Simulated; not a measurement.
# Calculations on H11C2NO4

**1. Relaxation**

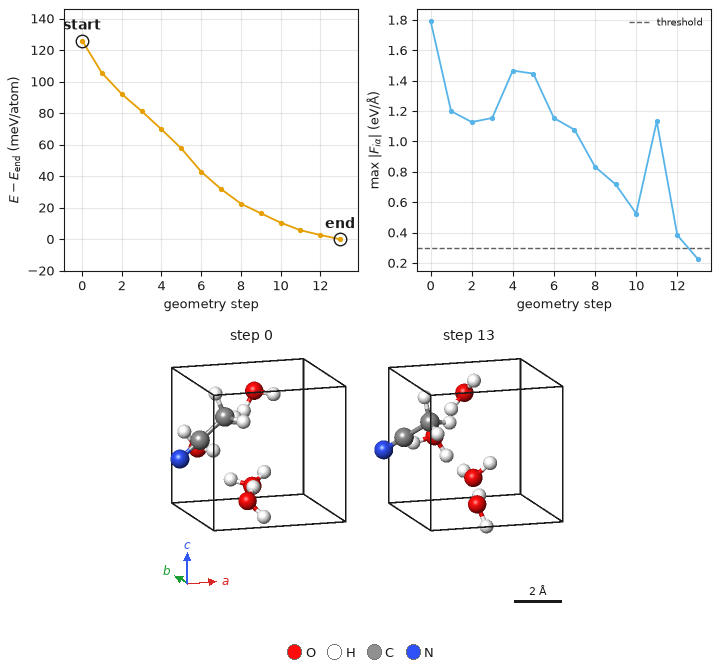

First and last geometry of a relaxation of an amorphous cell of composition H11C2NO4, with the history of the run. The picture is a ball-and-stick view of the cell of the calculation, seen slightly off an axis.

The cell holds 4 H2O + 1 CH3CN. The run prepares the start of a later molecular dynamics calculation, from a guessed geometry.

All numbers below come from DFT LDA, scalar-relativistic, plane waves, PAW.

Input
```yaml
accuracy: low
crystal:
  lattice:
    - [5.915482, 0.0, 0.0]
    - [0.0, 5.915482, 0.0]
    - [0.0, 0.0, 5.915482]
  atoms:
    - { symbol: O, position: [0.3023926, 0.1455199, 0.1689759] }
    - { symbol: H, position: [0.3850077, 0.2662459, 0.2425204] }
    - { symbol: H, position: [0.4074146, 0.0879401, 0.0573347] }
    - { symbol: O, position: [0.5270086, 0.735927, 0.145836] }
    - { symbol: H, position: [0.3883515, 0.8126434, 0.1870378] }
    - { symbol: H, position: [0.6436326, 0.8202179, 0.2239557] }
    - { symbol: O, position: [0.6370635, 1.0331297, 0.7807074] }
    - { symbol: H, position: [0.554154, 1.0222316, 0.639938] }
    - { symbol: H, position: [0.7437701, 0.9091498, 0.7735306] }
    - { symbol: O, position: [0.1350256, 0.8068695, 0.4336566] }
    - { symbol: H, position: [0.2068783, 0.6600611, 0.4433143] }
    - { symbol: H, position: [0.0352538, 0.8107518, 0.563423] }
    - { symbol: C, position: [0.196453, 0.3536641, 0.7548041] }
    - { symbol: C, position: [0.0084586, 0.3550716, 0.5946841] }
    - { symbol: "N", position: [-0.1431839, 0.356207, 0.4655262] }
    - { symbol: H, position: [0.3146805, 0.4896602, 0.7150733] }
    - { symbol: H, position: [0.1336437, 0.3777059, 0.9266418] }
    - { symbol: H, position: [0.2859837, 0.192541, 0.746154] }
basis:
  ecutwfc: 420.0
kpoints:
  mp_grid: { grid: [1, 1, 1] }
hamiltonian:
  xc: lda
scf:
  occupations: { method: fermi_dirac, width: 0.02 }
  lower_state_search: "off"
relax:
  f_tol: 0.3
  max_steps: 15
  adjacent_minimum: "off"
```

Command:
```bash
dft run input.yaml --threads 1 --pin off --max-ram 3072MiB --backend cpu --events-out ev --progress --plain --runs-dir out
```

Question: Did the run converge, and what did it change?

Answer: It converged. Over 13 geometry steps the energy falls by 126 meV per atom. Largest force component left free by the constraints: 1.8 eV/Å at the start, 0.23 eV/Å at the end. The atom that moves furthest is H18 (1.30 Å along [−3 −1 −1]). By element the largest moves are H 1.30 Å, N 1.14 Å, O 1.00 Å, C 0.72 Å. The cell stays as it was. Among the contacts that change: O1–H3 0.969 → 1.022 Å, C13–C14 1.461 → 1.421 Å, O10–H11 0.969 → 1.007 Å, O4–H5 0.969 → 1.003 Å. Among the angles between lasting bonds that change: H5–O4–H6 104.0° → 111.4°, C13–C14–N15 180.0° → 176.2°, H2–O1–H3 104.0° → 107.5°. The run took 13 s on 1 thread of Arm Neoverse V2, on a shared host, peak memory 0.29 GiB.

Limits of the set-up: the program's low-accuracy preset was used; the periodic images lie only 5.9 Å apart, so the values are limited by the cell's size.

**2. Dynamics**

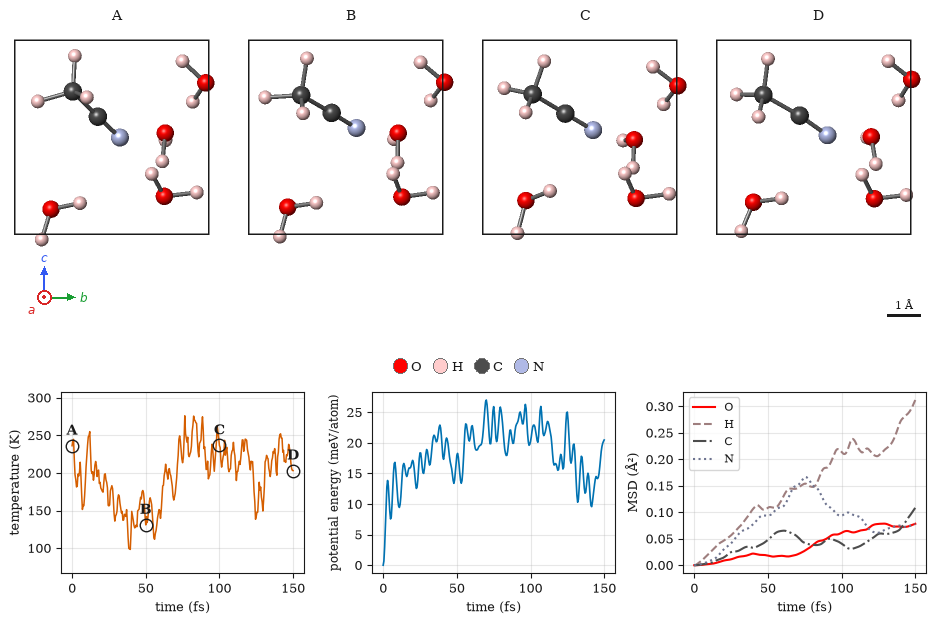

First-principles dynamics of a periodic cell with 4 H2O + 1 CH3CN at 0.907 g/cm³, 150 fs long. Frames (A at 0 fs, B at 50 fs, C at 100 fs, D at 150 fs) and the history of the run. The picture is a ball-and-stick view of the simulation cell, seen along the a axis.

Level of theory: DFT LDA, scalar-relativistic, plane waves, PAW. Set-up: plane-wave cutoff 420 eV; k-point mesh 1 × 1 × 1; Fermi-Dirac smearing 0.02 eV; low-accuracy preset; Langevin thermostat (NVT); set temperature 250 K; time step 0.5 fs; friction 0.02 per fs.

> What happens in this trajectory?

Over the second half the temperature averages 221 K (spread ±27 K). The potential energy still changes at the end, so equilibrium isn't shown. The potential energy in the second half lies on average 19.4 meV per atom above the first frame. Root-mean-square distances from the starting positions over the second half, with the common drift of all atoms taken out: H 0.47 Å, N 0.31 Å, O 0.25 Å, C 0.23 Å. The heavy atoms stay within a fraction of a molecule's size of their starting places; so short a run doesn't tell a liquid from a solid.

Limits of the set-up: the program's low-accuracy preset was used; the periodic images lie only 5.9 Å apart, so the values are limited by the cell's size.

The run took 2.1 min on 1 thread of Arm Neoverse V2, on a shared host, peak memory 0.29 GiB.

**3. Dynamics**

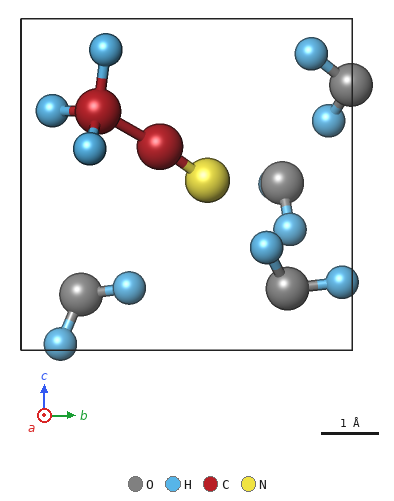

Starting frame of a dynamics run of a periodic cell with 4 H2O + 1 CH3CN at 0.907 g/cm³. It starts from the last geometry of an earlier run, with fresh velocities. The picture is a ball-and-stick view of the simulation cell, seen along the a axis.

Theory: DFT LDA, scalar-relativistic, plane waves, PAW.

Input file:
```yaml
accuracy: low
crystal:
  lattice:
    - [5.915482, 0.0, 0.0]
    - [0.0, 5.915482, 0.0]
    - [0.0, 0.0, 5.915482]
  atoms:
    - { symbol: O, position: [0.3817315, 0.18121158, 0.16788614] }
    - { symbol: H, position: [0.45406239, 0.32664677, 0.18759993] }
    - { symbol: H, position: [0.41712886, 0.11872171, 0.01836972] }
    - { symbol: O, position: [0.61471039, 0.80432774, 0.18573998] }
    - { symbol: H, position: [0.59879223, 0.96897998, 0.20482244] }
    - { symbol: H, position: [0.7203379, 0.74132771, 0.30958993] }
    - { symbol: O, position: [0.55521014, 0.99604179, 0.8005389] }
    - { symbol: H, position: [0.44830491, 0.92853199, 0.69227907] }
    - { symbol: H, position: [0.62609074, 0.87623299, 0.89445855] }
    - { symbol: O, position: [0.28417781, 0.78833234, 0.50447497] }
    - { symbol: H, position: [0.36465376, 0.81183539, 0.36443128] }
    - { symbol: H, position: [0.11884731, 0.76667517, 0.50132773] }
    - { symbol: C, position: [0.028101, 0.23225424, 0.72067959] }
    - { symbol: C, position: [-0.07143448, 0.41927416, 0.61406275] }
    - { symbol: "N", position: [-0.16176428, 0.56267991, 0.51265713] }
    - { symbol: H, position: [0.17713443, 0.20735043, 0.6078182] }
    - { symbol: H, position: [0.06606104, 0.25602933, 0.90631988] }
    - { symbol: H, position: [-0.10562567, 0.09454018, 0.72269325] }
basis:
  ecutwfc: 420.0
kpoints:
  mp_grid: { grid: [1, 1, 1] }
hamiltonian:
  xc: lda
scf:
  occupations: { method: fermi_dirac, width: 0.02 }
  lower_state_search: "off"
md:
  timestep: 0.5
  n_steps: 400
  ensemble: nvt_langevin
  temperature: 250.0
  initial_velocities: maxwell_boltzmann
  seed: 810664
  friction: 0.005
```

Command:
```bash
dft run input.yaml --threads 1 --pin off --max-ram 3072MiB --backend cpu --events-out ev --progress --plain --runs-dir out
```

> What does the trajectory do?

Over the second half the temperature averages 206 K (spread ±35 K). The potential energy in the second half lies on average 2.1 meV per atom below the first frame. In the second half of the run the atoms are, in the root-mean-square, this far from where they began (common drift taken out): N 0.69 Å, H 0.33 Å, C 0.25 Å, O 0.24 Å. The heavy atoms stay within a fraction of a molecule's size of their starting places; so short a run doesn't tell a liquid from a solid.

Along the run (each row but the first and the last is the mean over the interval that it begins):

```csv
time (fs),potential energy (meV/atom),T (K)
0.0,0.0,236
20.0,5.5,234
40.0,-0.7,247
60.0,-4.2,202
80.0,-1.7,206
100.0,-0.5,193
120.0,0.5,178
140.0,-3.6,196
160.0,-4.3,214
180.0,-2.6,248
200.0,-5.9,264
```

The paths of the atoms:

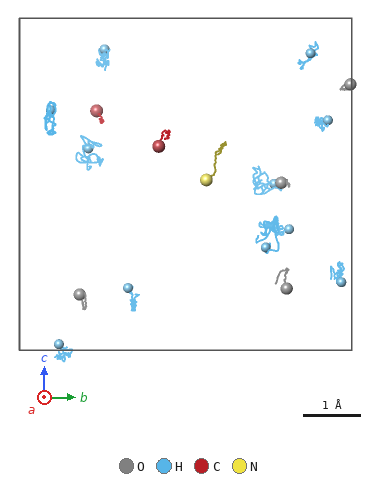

Limits of the set-up: the program's low-accuracy preset was used; the periodic images lie only 5.9 Å apart, so the values are limited by the cell's size.

The run took 2.8 min on 1 thread of Arm Neoverse V2, on a shared host, peak memory 0.29 GiB.
